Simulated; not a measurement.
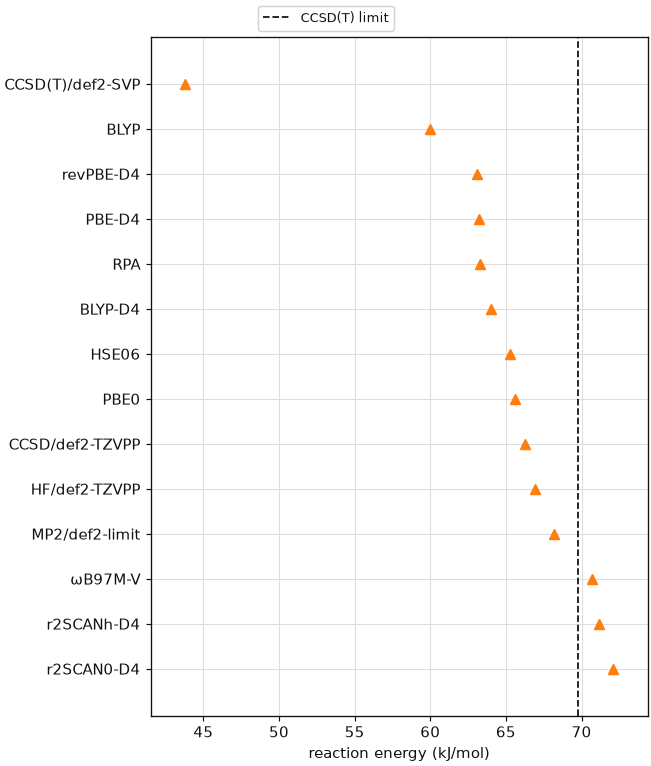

Electronic reaction energy of SiNH₃OClF (N[Si](O)(F)Cl) + GaN₂H₅ ([NH2][GaH][NH2]) → SiNH₄OCl (N[SiH](O)Cl) + GaN₂H₄F ([NH2][Ga]([NH2])[F]) (SMILES in brackets) at several levels (functionals in def2-TZVPP unless a basis is named), isolated molecules at PBE0-D4 triple-zeta geometries, minima by their frequencies, no zero-point or thermal terms. The line is frozen-core CCSD(T) at the basis limit (MP2 extrapolated from triple and quadruple zeta, plus CCSD(T) less MP2 in a smaller set). RPA holds a correlation term that converges slowly with the basis, so part of the distance to the limit is basis error. No dispersion term is added to BLYP, HSE06 and PBE0. The distance of CCSD(T)/def2-SVP and CCSD/def2-TZVPP to the limit includes basis error. The limit lies 4.5 kJ/mol from CCSD(T)/def2-TZVPP, so the line itself is uncertain by a part of that.

**What do zero-point energy and temperature add?**

Zero-point change 3.4 kJ/mol; at 298.15 K and 1 bar the CCSD(T) limit plus thermal terms gives an enthalpy of reaction of 72.2 and a free energy of 75.2 kJ/mol (harmonic PBE0-D4 modes, ideal gas).

**Give the values.**

```tsv
level	kJ/mol	less CCSD(T) limit
CCSD(T)/def2-SVP	43.8	−26.0
BLYP	60.0	−9.8
revPBE-D4	63.1	−6.7
PBE-D4	63.2	−6.6
RPA	63.3	−6.5
BLYP-D4	64.0	−5.8
HSE06	65.3	−4.5
PBE0	65.6	−4.2
CCSD/def2-TZVPP	66.3	−3.5
HF/def2-TZVPP	66.9	−2.9
MP2/def2-limit	68.2	−1.6
ωB97M-V	70.7	0.9
r2SCANh-D4	71.2	1.4
r2SCAN0-D4	72.1	2.3
CCSD(T) limit	69.8	0.0
```

Known limits of this run: no scalar relativity up to krypton; outer-core shells are correlated without core-valence functions, which makes the correlated values less sure.
